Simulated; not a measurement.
**Mo3Ru: further runs on a relaxed guess**

Aim: for this structure of Mo3Ru, compute bands, density of states and charges.

Program: an electronic-structure code. Level of theory: DFT PBE, scalar-relativistic, plane waves, PAW. These are calculated values, not measurements.

1 further run of the same task is left out (set aside as unsound or not needed).

## 1. The system as given

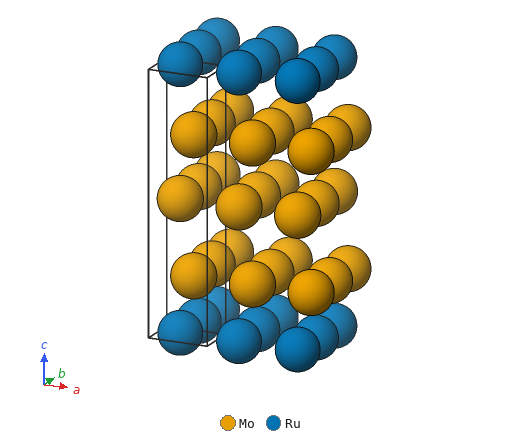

Start, viewed slightly off an axis; molybdenum amber, ruthenium blue. 3×3×1 cells are drawn. Atoms on the faces are drawn again on the opposite ones.

Structure file:

```
CELL_PARAMETERS angstrom
2.76524 0.00000 0.00000
-1.38262 2.39477 0.00000
0.00000 0.00000 9.33186
ATOMIC_POSITIONS crystal
Mo 0.33333 0.66667 0.50000
Mo 0.66667 0.33333 0.23716
Mo 0.66667 0.33333 0.76284
Ru 0.33333 0.66667 0.00000
```

It is the end of an earlier relaxation with the same method, from a generated guess; it needn't be the stable form of this composition. At a tolerance of 0.05 Å it has space group P-6m2 (No. 187); it has 15.45 Å³/atom, an uncorrected energy of +0.25 eV/atom over the elements.

## 2. Electronic structure at the relaxed geometry

File input.yaml:

```yaml
crystal:
  lattice:
    - [2.7652365322, 0.0, 0.0]
    - [-1.3826182661, 2.3947650844, 0.0]
    - [0.0, 0.0, 9.3318609499]
  atoms:
    - { symbol: Mo, position: [0.3333333333, 0.6666666667, 0.5] }
    - { symbol: Mo, position: [0.6666666667, 0.3333333333, 0.237155045] }
    - { symbol: Mo, position: [0.6666666667, 0.3333333333, 0.762844955] }
    - { symbol: Ru, position: [0.3333333333, 0.6666666667, 0.0] }
basis:
  ecutwfc: 420
kpoints:
  mp_grid: { grid: [18, 18, 6] }
  band_path:
    path:
      - [[0.0, 0.0, 0.0], [0.5, 0.0, 0.0], [0.33333333, 0.33333333, 0.0], [0.0, 0.0, 0.0], [0.0, 0.0, 0.5], [0.5, 0.0, 0.5], [0.33333333, 0.33333333, 0.5], [0.0, 0.0, 0.5]]
      - [[0.5, 0.0, 0.5], [0.5, 0.0, 0.0]]
      - [[0.33333333, 0.33333333, 0.5], [0.33333333, 0.33333333, 0.0]]
    npoints: 14
hamiltonian:
  xc: pbe
scf:
  occupations: { method: gaussian, width: 0.1 }
  n_extra_bands: 10
output:
  forces: true
  stress: true
  eigenvalues: true
  populations: true
  dos: { projected: true, de: 0.02, nscf_kmesh: { grid: [22, 22, 8] } }
  bader: true
  write_density: true
  write_potential: true
  elf: true
  volumetric_format: npy
```

Launch:

```bash
$ dft run input.yaml --threads 1 --pin off --max-ram 2560MiB --backend cpu --events-out ev --progress --plain --runs-dir out
```

The program printed:

```text
Warning: RAYON_NUM_THREADS=1 ignored (pool sized by the plan → 1); use --threads N
scf.n_extra_bands = 10 over 29 filled bands (N_el = 58.0): the run solves 39 bands
Engine: dft, x86_64-unknown-linux-gnu
Pseudopotentials: kind: paw
Pseudopotential: Mo, paw, valence charge 14, recommended cutoff 420 eV (normal), Mo.paw
Pseudopotential: Ru, paw, valence charge 16, recommended cutoff 420 eV (normal), Ru.paw
Functional definition: PBE
  parameter kappa = 0.804
  parameter beta = 0.06672455060314922
  exchange = pbe_x(kappa = kappa, mu = beta*pi^2/3)
  correlation = pbe_c(beta = beta)
Crystal: 4 atoms, lattice volume = 61.796 Å³
Basis set: ecut = 420 eV, 1207 PW (Γ), exchange–correlation on 40×40×128 points (8 copies of the dense FFT grid, shifted against one another)
Bands: 39, of which v1, the nominal top of the filled ones, is band 29 counted from 1 (28 counted from 0)
Symmetry: 12 space group operations
Space group: P-6m2 (ITA 187), of the structure as read, at distance tolerance 4.0e-5 Å
k-points: 148 of 1944 (time reversal used)
Non-local potential: Mo, projectors of the file, l = 0: 3, l = 1: 2, l = 2: 2, l = 3: 1
Non-local potential: Ru, projectors of the file, l = 0: 3, l = 1: 2, l = 2: 2, l = 3: 1
PAW form: soft (Blöchl's): semilocal exchange-correlation on the pseudo side does not see the compensation charge
PAW one-centre angular grid: Mo, 590 points (default); XC on 64 Gauss nodes
PAW one-centre angular grid: Ru, 590 points (default); XC on 64 Gauss nodes
Initial density: superposition of atomic densities (neutral atoms: chi_scale 0, normalization atom), corrected by the library's trained network
Initial wavefunctions: pseudopotential atomic-orbital guess
Functional: x = pbe(κ = 0.804, μ = 0.2195149727645171), c = pbe(β = 0.06672455060314922)
SCF iter   1: F=—  HF=-20745.788690 eV  |F-HF|=—  |Δ(HF+E_count)|=         —  Δρ=9.27e-3  dr2=7.22e-2  ethr=1.77e-3  ⟨swp⟩=5.8  Hψ=21232  notcnv=0  defer=9
preconditioner: auto → Kerker (q_TF=auto, 2.700 Å⁻¹)  [metal: Δε(μ)=0.005 eV  Ē_g=5.271 eV  σ=0.100 eV  W_gap=0.03  n_scr=14 (ndim 8)  ℏωp=24.1 eV  f_vac=0.000  D(μ)=4.91/eV (n_scr^D=64)]
SCF iter   2: F=—  HF=-20745.785984 eV  |F-HF|=—  |Δ(HF+E_count)|=   2.71e-3  Δρ=5.21e-3  dr2=2.30e-2  ethr=1.25e-4  ⟨swp⟩=1.1  Hψ=6970  notcnv=0  defer=9
SCF iter   3: F=—  HF=-20745.784206 eV  |F-HF|=—  |Δ(HF+E_count)|=   1.78e-3  Δρ=7.35e-4  dr2=3.49e-4  ethr=3.96e-5  ⟨swp⟩=1.9  Hψ=6783  notcnv=0  defer=9
SCF iter   4: F=—  HF=-20745.784166 eV  |F-HF|=—  |Δ(HF+E_count)|=   4.08e-5  Δρ=1.57e-4  dr2=1.75e-5  ethr=6.01e-7  ⟨swp⟩=2.7  Hψ=8981  notcnv=0  defer=9
SCF iter   5: F=—  HF=-20745.784206 eV  |F-HF|=—  |Δ(HF+E_count)|=   4.08e-5  Δρ=4.34e-5  dr2=1.48e-6  ethr=3.01e-8  ⟨swp⟩=2.4  Hψ=7907  notcnv=0  defer=9
SCF iter   6: F=-20745.784206 eV  HF=-20745.784206 eV  |F-HF|=7.49e-9  |Δ(HF+E_count)|=   5.74e-8  Δρ=7.79e-6  dr2=2.97e-8  ethr=1.72e-10  ⟨swp⟩=9.6  Hψ=36591  notcnv=0
SCF 1 converged in 6 iterations: F = -20745.784206 eV  dr2 = 2.97e-8
NSCF: frozen V_eff on 129 k-points
NSCF: frozen V_eff on 260 k-points
SCF converged after 6 iterations
Free energy (F): -20745.784206 eV
Harris-Foulkes:  -20745.784206 eV  (|F-HF|=7.49e-9)
Internal energy: -20745.759726 eV  (E = F + TS)
E sigma→0 (E₀):  -20745.771966 eV
Entropy (-TS):   -0.024481 eV (-6.120 meV/atom)
Fermi energy:    20.775345 eV
--- Per-component energies (eV) ---
  E_band       = -249.836651
  E_kinetic    = 1837.105590
  E_local      = -3948.835569  (includes V_loc(G=0)·N_el)
  E_nonlocal   = 772.423290
  E_hartree    = 1334.564646
  E_xc         = -740.547609
  E_vxc        = -925.632881  (∫ρ·V_xc dr)
  E_paw        = -13064.823947  (= ΣΔE_a)
  E_vpaw       = -654.025471  (= ΣTr[D̂ρ^β])
  E_aug_tail   = -0.000050  (compensation charges beyond the density's cutoff)
  E_ewald      = -6935.646078
  E_smearing   = -0.024481  (= −TS)
  E_closure    = 0.000000  (closes the sum)
  Σ components = -20745.784206   (vs F -20745.784206, Δ=0.00e0)
--- Forces (eV/Å), atoms counted from 1 ---
  atom   1  Mo     0.00000000     0.00000000     0.00000000
  atom   2  Mo     0.00000000    -0.00000000     0.00027879
  atom   3  Mo     0.00000000    -0.00000000    -0.00027879
  atom   4  Ru     0.00000000     0.00000000    -0.00000000
  max |Σ_I F_I| component: 3.01e-17 eV/Å
--- Stress (GPa, compression-positive) ---
       -0.026675       0.000000      -0.000000
        0.000000      -0.026675      -0.000000
       -0.000000      -0.000000      -0.034002
  P = ⅓ Tr σ = -0.0291 GPa (-0.291 kbar)
--- Band table (eV; the first three rows and the last of 148) ---
  k-point 0: bands = ["-51.7421", "-40.0644", "-39.9905", "-39.9513", "-21.7521", "-21.4192", "-21.4192", "-14.4700", "-14.1250", "-13.7492", "-13.4338", "-13.4338", "-13.3816", "-13.3816", "-13.3563", "-13.3563", "13.7720", "15.4313", "15.6680", "15.8686", "18.7673", "18.8049", "18.8049", "19.1009", "19.2334", "19.6290", "19.6290", "20.1380", "20.1380", "20.5417", "20.5417", "21.1444", "21.1444", "21.9426", "22.9554", "22.9554", "23.4836", "23.4836", "23.9561"]
  k-point 1: bands = ["-51.7421", "-40.0645", "-39.9901", "-39.9516", "-21.7521", "-21.4192", "-21.4192", "-14.4748", "-14.1152", "-13.7541", "-13.4339", "-13.4339", "-13.3814", "-13.3814", "-13.3564", "-13.3564", "13.8379", "15.1995", "15.6708", "15.9834", "18.7781", "18.8041", "18.8041", "19.2018", "19.3038", "19.6235", "19.6235", "20.1583", "20.1583", "20.5061", "20.5061", "21.1920", "21.1920", "21.7575", "22.8627", "22.8627", "23.5408", "23.5408", "23.9676"]
  k-point 2: bands = ["-51.7421", "-40.0648", "-39.9893", "-39.9521", "-21.7521", "-21.4192", "-21.4192", "-14.4840", "-14.0956", "-13.7646", "-13.4340", "-13.4340", "-13.3810", "-13.3810", "-13.3567", "-13.3567", "14.0240", "14.8066", "15.6825", "16.0849", "18.8026", "18.8026", "18.8522", "19.1173", "19.6121", "19.6121", "19.7759", "20.2180", "20.2180", "20.4212", "20.4212", "21.2892", "21.2892", "21.2910", "22.7031", "22.7031", "23.6215", "23.6215", "23.9918"]
  k-point 147: bands = ["-51.6502", "-39.8089", "-39.7701", "-39.7699", "-21.8478", "-21.8394", "-21.6445", "-14.3398", "-14.3385", "-14.3272", "-14.2311", "-14.2286", "-14.1540", "-13.8905", "-13.8403", "-13.8222", "16.6418", "17.2743", "17.2802", "17.4728", "17.4988", "18.0178", "18.0563", "18.6804", "18.9914", "19.3709", "19.5082", "19.5303", "20.7453", "20.9179", "22.1438", "22.2714", "22.8545", "23.6361", "23.7521", "23.7608", "28.8656", "29.1075", "29.5116"]
--- Löwdin populations: 4 sites ---
  site symbol       q [e]
     0     Mo     13.9257
     1     Mo     13.9262
     2     Mo     13.9262
     3     Ru     15.9460
  spilling = 0.004758 (of n_electrons = 58.000000)
--- Bader charges: 4 sites ---
  site symbol  charge [e]  shift [e]
     0     Mo     -0.0050     0.0000
     1     Mo      0.1985     0.0001
     2     Mo      0.1985     0.0001
     3     Ru     -0.3921     0.0002
  estimated error of the sums over rays = 5.4e-4 e
```

It took 2.9 min on 1 thread of Intel Xeon at 2.50GHz (Skylake/Cascade Lake), shared host; peak memory 0.66 GiB.

By site:

```tsv
atom	Löwdin electrons	Bader charge (e)	Bader volume (Å³)
Mo1	13.93	-0.01	16.3
Mo2	13.93	+0.20	15.1
Mo3	13.93	+0.20	15.1
Ru4	15.95	-0.39	15.3
```

The Löwdin counts miss 0.28 of the 58 electrons, which the atomic orbitals do not span, so they are no charges.

From bands.tsv, the levels nearest the Fermi level at the path's corners, in eV from the Fermi level:

| point | band 26 | band 27 | band 28 | band 29 | band 30 | band 31 | band 32 | band 33 |
| --- | --- | --- | --- | --- | --- | --- | --- | --- |
| Γ | -1.15 | -1.15 | -0.64 | -0.64 | -0.23 | -0.23 | 0.37 | 0.37 |
| M | -0.65 | -0.38 | 0.65 | 1.08 | 1.36 | 1.84 | 1.85 | 3.54 |
| K | -1.44 | -1.41 | -1.15 | 0.01 | 0.25 | 0.30 | 2.02 | 2.55 |
| Γ | -1.15 | -1.15 | -0.64 | -0.64 | -0.23 | -0.23 | 0.37 | 0.37 |
| A | -1.17 | -0.61 | -0.49 | -0.49 | -0.43 | -0.43 | 0.13 | 0.56 |
| L | -0.41 | -0.01 | 0.03 | 1.51 | 1.75 | 1.97 | 2.46 | 2.73 |
| H | -1.40 | -1.27 | -1.25 | -0.03 | 0.14 | 1.37 | 1.50 | 2.08 |
| A | -1.17 | -0.61 | -0.49 | -0.49 | -0.43 | -0.43 | 0.13 | 0.56 |
| L | -0.41 | -0.01 | 0.03 | 1.51 | 1.75 | 1.97 | 2.46 | 2.73 |
| M | -0.65 | -0.38 | 0.65 | 1.08 | 1.36 | 1.84 | 1.85 | 3.54 |
| H | -1.40 | -1.27 | -1.25 | -0.03 | 0.14 | 1.37 | 1.50 | 2.08 |
| K | -1.44 | -1.41 | -1.15 | 0.01 | 0.25 | 0.30 | 2.02 | 2.55 |

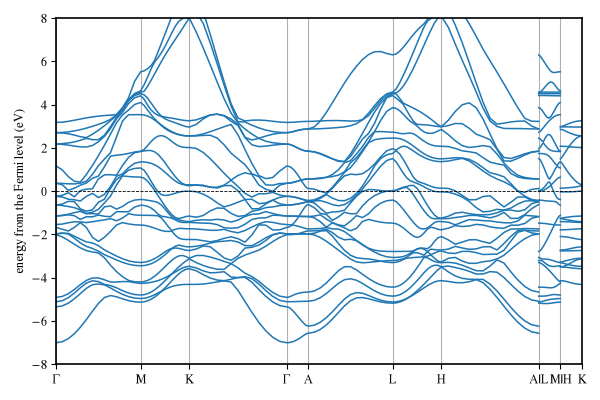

Bands along the path. Deeper bands lie below the window drawn.

Counts of states by energy window (eV from the Fermi level), total and by projection:

| from | to | total | Mo 5s | Mo 4d | Ru 4d |
| --- | --- | --- | --- | --- | --- |
| -7 | -6 | 0.18 | 0.10 | 0.00 | 0.00 |
| -6 | -5 | 0.73 | 0.27 | 0.14 | 0.14 |
| -5 | -4 | 4.86 | 0.62 | 2.31 | 1.61 |
| -4 | -3 | 4.72 | 0.34 | 3.02 | 1.18 |
| -3 | -2 | 4.79 | 0.17 | 3.17 | 1.28 |
| -2 | -1 | 5.55 | 0.17 | 3.41 | 1.79 |
| -1 | 0 | 5.18 | 0.28 | 3.45 | 1.21 |
| 0 | 1 | 4.20 | 0.18 | 3.14 | 0.66 |
| 1 | 2 | 3.39 | 0.11 | 2.44 | 0.70 |
| 2 | 3 | 4.34 | 0.15 | 3.24 | 0.80 |

The solved bands begin to run out at 3.2 eV, so nothing above is shown.

A further 32 or so states lie below the table's range.

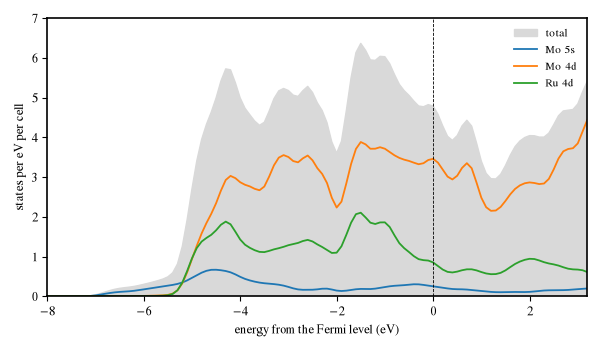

Total and projected density of states, smoothed over about 0.40 eV.

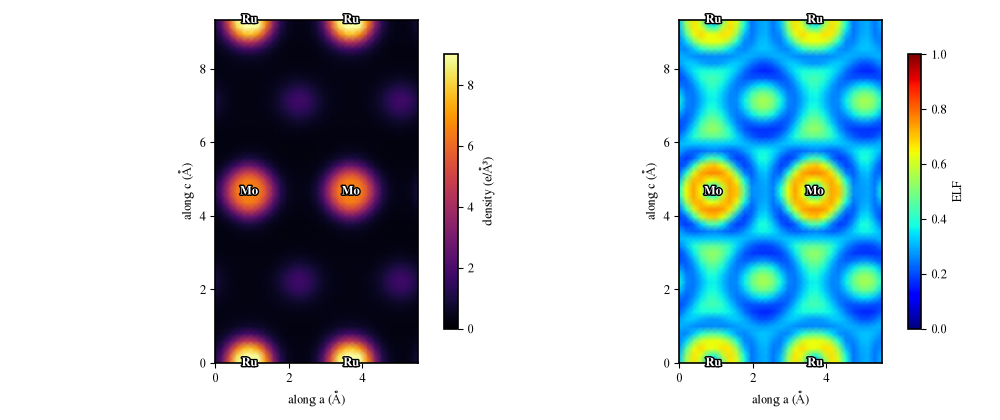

Density (left) and ELF (right) in a lattice plane of the grid's cell (edges 2.77 and 9.33 Å, at 0.667 of the third edge), which holds Mo and Ru. Only atoms in the plane are labelled; the density scale stops at 9.01 e/Å³. Both are smooth fields of the valence electrons: close to the nuclei they are not physical.

The highest ELF values outside the cores: 0.53 between the atoms, 1.7 Å from Mo.

## 3. Variant: xc_grid 1

File input.yaml:

```yaml
crystal:
  lattice:
    - [2.7652365322, 0.0, 0.0]
    - [-1.3826182661, 2.3947650844, 0.0]
    - [0.0, 0.0, 9.3318609499]
  atoms:
    - { symbol: Mo, position: [0.3333333333, 0.6666666667, 0.5] }
    - { symbol: Mo, position: [0.6666666667, 0.3333333333, 0.237155045] }
    - { symbol: Mo, position: [0.6666666667, 0.3333333333, 0.762844955] }
    - { symbol: Ru, position: [0.3333333333, 0.6666666667, 0.0] }
basis:
  ecutwfc: 420
  xc_grid: 1
kpoints:
  mp_grid: { grid: [18, 18, 6] }
hamiltonian:
  xc: pbe
scf:
  occupations: { method: gaussian, width: 0.1 }
output:
  forces: true
  eigenvalues: true
  stress: true
```

Launch:

```bash
$ dft run input.yaml --threads 1 --pin off --max-ram 2560MiB --backend cpu --events-out ev --progress --plain --runs-dir out
```

The program printed:

```text
Warning: RAYON_NUM_THREADS=1 ignored (pool sized by the plan → 1); use --threads N
[... 9 set-up lines as earlier in the session ...]
Crystal: 4 atoms, lattice volume = 61.796 Å³
Basis set: ecut = 420 eV, 1207 PW (Γ)
Bands: 35, of which v1, the nominal top of the filled ones, is band 29 counted from 1 (28 counted from 0)
[... 2 set-up lines as earlier in the session ...]
k-points: 148 of 1944 (time reversal used)
[... 8 set-up lines as earlier in the session ...]
SCF iter   1: F=—  HF=-20745.788719 eV  |F-HF|=—  |Δ(HF+E_count)|=         —  Δρ=9.28e-3  dr2=7.22e-2  ethr=1.77e-3  ⟨swp⟩=5.0  Hψ=17142  notcnv=0
preconditioner: auto → Kerker (q_TF=auto, 2.700 Å⁻¹)  [metal: Δε(μ)=0.005 eV  Ē_g=4.164 eV  σ=0.100 eV  W_gap=0.03  n_scr=14 (ndim 8)  ℏωp=24.1 eV  f_vac=0.000  D(μ)=4.91/eV (n_scr^D=64)]
SCF iter   2: F=—  HF=-20745.785855 eV  |F-HF|=—  |Δ(HF+E_count)|=   2.86e-3  Δρ=5.11e-3  dr2=2.05e-2  ethr=1.24e-4  ⟨swp⟩=1.0  Hψ=6370  notcnv=0
SCF iter   3: F=—  HF=-20745.784235 eV  |F-HF|=—  |Δ(HF+E_count)|=   1.62e-3  Δρ=8.10e-4  dr2=4.02e-4  ethr=3.53e-5  ⟨swp⟩=2.2  Hψ=6570  notcnv=0
SCF iter   4: F=—  HF=-20745.784193 eV  |F-HF|=—  |Δ(HF+E_count)|=   4.26e-5  Δρ=1.59e-4  dr2=1.18e-5  ethr=6.93e-7  ⟨swp⟩=2.5  Hψ=8836  notcnv=0
SCF iter   5: F=—  HF=-20745.784196 eV  |F-HF|=—  |Δ(HF+E_count)|=   3.43e-6  Δρ=3.73e-5  dr2=1.05e-6  ethr=2.03e-8  ⟨swp⟩=2.3  Hψ=7562  notcnv=0
SCF iter   6: F=-20745.784196 eV  HF=-20745.784196 eV  |F-HF|=1.13e-8  |Δ(HF+E_count)|=   2.12e-8  Δρ=6.50e-6  dr2=2.61e-8  ethr=1.72e-10  ⟨swp⟩=6.5  Hψ=21750  notcnv=0
SCF 1 converged in 6 iterations: F = -20745.784196 eV  dr2 = 2.61e-8
SCF converged after 6 iterations
Free energy (F): -20745.784196 eV
Harris-Foulkes:  -20745.784196 eV  (|F-HF|=1.13e-8)
Internal energy: -20745.759715 eV  (E = F + TS)
E sigma→0 (E₀):  -20745.771956 eV
Entropy (-TS):   -0.024481 eV (-6.120 meV/atom)
Fermi energy:    20.775330 eV
--- Per-component energies (eV) ---
  E_band       = -249.838031
  E_kinetic    = 1837.106373
  E_local      = -3948.839961  (includes V_loc(G=0)·N_el)
  E_nonlocal   = 772.424725
  E_hartree    = 1334.567454
  E_xc         = -740.547595
  E_vxc        = -925.632883  (∫ρ·V_xc dr)
  E_paw        = -13064.824584  (= ΣΔE_a)
  E_vpaw       = -654.026134  (= ΣTr[D̂ρ^β])
  E_aug_tail   = -0.000050  (compensation charges beyond the density's cutoff)
  E_ewald      = -6935.646078
  E_smearing   = -0.024481  (= −TS)
  E_closure    = 0.000000  (closes the sum)
  Σ components = -20745.784196   (vs F -20745.784196, Δ=0.00e0)
--- Forces (eV/Å), atoms counted from 1 ---
  atom   1  Mo     0.00000000     0.00000000     0.00000000
  atom   2  Mo     0.00000000    -0.00000000     0.00025735
  atom   3  Mo     0.00000000    -0.00000000    -0.00025735
  atom   4  Ru     0.00000000    -0.00000000    -0.00000000
  max |Σ_I F_I| component: 8.10e-18 eV/Å
--- Stress (GPa, compression-positive) ---
       -0.026918       0.000000      -0.000000
        0.000000      -0.026918      -0.000000
       -0.000000      -0.000000      -0.034153
  P = ⅓ Tr σ = -0.0293 GPa (-0.293 kbar)
--- Band table (eV; the first three rows and the last of 148) ---
  k-point 0: bands = ["-51.7422", "-40.0644", "-39.9905", "-39.9513", "-21.7521", "-21.4192", "-21.4192", "-14.4700", "-14.1250", "-13.7492", "-13.4339", "-13.4339", "-13.3816", "-13.3816", "-13.3563", "-13.3563", "13.7720", "15.4313", "15.6680", "15.8686", "18.7673", "18.8048", "18.8048", "19.1009", "19.2333", "19.6290", "19.6290", "20.1379", "20.1379", "20.5416", "20.5416", "21.1444", "21.1444", "21.9426", "22.9554"]
  k-point 1: bands = ["-51.7422", "-40.0646", "-39.9901", "-39.9516", "-21.7521", "-21.4192", "-21.4192", "-14.4748", "-14.1152", "-13.7541", "-13.4339", "-13.4339", "-13.3814", "-13.3814", "-13.3565", "-13.3565", "13.8379", "15.1995", "15.6708", "15.9833", "18.7781", "18.8041", "18.8041", "19.2018", "19.3038", "19.6235", "19.6235", "20.1583", "20.1583", "20.5061", "20.5061", "21.1920", "21.1920", "21.7575", "22.8627"]
  k-point 2: bands = ["-51.7422", "-40.0648", "-39.9893", "-39.9521", "-21.7521", "-21.4192", "-21.4192", "-14.4840", "-14.0956", "-13.7646", "-13.4341", "-13.4341", "-13.3810", "-13.3810", "-13.3567", "-13.3567", "14.0240", "14.8066", "15.6825", "16.0848", "18.8025", "18.8025", "18.8522", "19.1173", "19.6120", "19.6120", "19.7759", "20.2180", "20.2180", "20.4212", "20.4212", "21.2892", "21.2892", "21.2910", "22.7031"]
  k-point 147: bands = ["-51.6502", "-39.8089", "-39.7701", "-39.7700", "-21.8479", "-21.8394", "-21.6445", "-14.3398", "-14.3385", "-14.3272", "-14.2311", "-14.2287", "-14.1540", "-13.8906", "-13.8403", "-13.8223", "16.6418", "17.2743", "17.2802", "17.4728", "17.4988", "18.0178", "18.0563", "18.6804", "18.9914", "19.3709", "19.5082", "19.5303", "20.7453", "20.9178", "22.1438", "22.2714", "22.8545", "23.6361", "23.7521"]
```

Wall time 37 s (1 thread of Intel Xeon at 2.50GHz (Skylake/Cascade Lake), shared host); peak memory 0.51 GiB.

```tsv
run	ending	energy change	pressure (GPa)	gap (eV)	force (eV/Å)	cycles	time
step 2	converged	0	0.0	0.00	0.00	6	2.9 min
variant	converged	0.0 meV/atom	0.0	0.00	0.00	6	37 s
```

Changing the numerical grids leaves the energy as it was (0.0 meV/atom).

## 4. Summary of results

| quantity | value |
| --- | --- |
| gap | none (metal) |
| states at the Fermi level | 5.16 per eV per cell |
| Bader charges | Mo -0.01 to +0.20, Ru -0.39 e |

Bands cross the Fermi level: a metal at this level of theory. Of the projected weight within 0.25 eV of the Fermi level, the largest part is Mo 4d (75 %). Charge transfer between the atoms is small (Bader charges up to 0.4 e).
